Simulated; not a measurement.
# Band gap in an electric field: 1T-PbCl₂ three layers, AA

Runs of 1T-PbCl₂ three layers, AA, by PBE; each point is a run of its own. Spin–orbit coupling is left out, which changes the bands of Pb strongly.

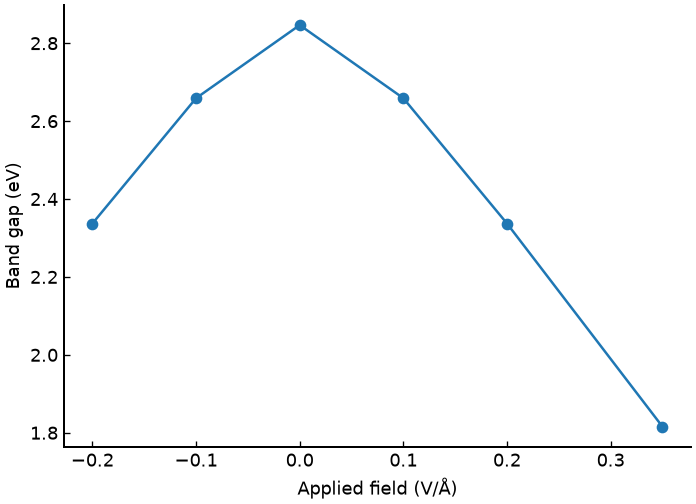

Without a field the gap is 2.85 eV; at 0.35 V/Å it is 1.82 eV.

| Applied field (V/Å) | Band gap (eV) |
| --- | --- |
| −0.2 | 2.34 |
| −0.1 | 2.66 |
| 0 | 2.85 |
| 0.1 | 2.66 |
| 0.2 | 2.34 |
| 0.35 | 1.82 |

Unless a measurement is named, the values are calculated.

Wall times in the study that this comes from, which may hold more runs than are used here (PBE-D3(BJ), PbCl2, 9 atoms, k-mesh 18×18×1, cutoff 420 eV), all on 4 threads of Intel Xeon Platinum 8488C (Sapphire Rapids), shared host:

| run | runs | wall time |
| --- | --- | --- |
| SCF, bands and DOS | 2 | 39 to 43 s each |
| SCF and bands | 4 | 31 to 34 s each |
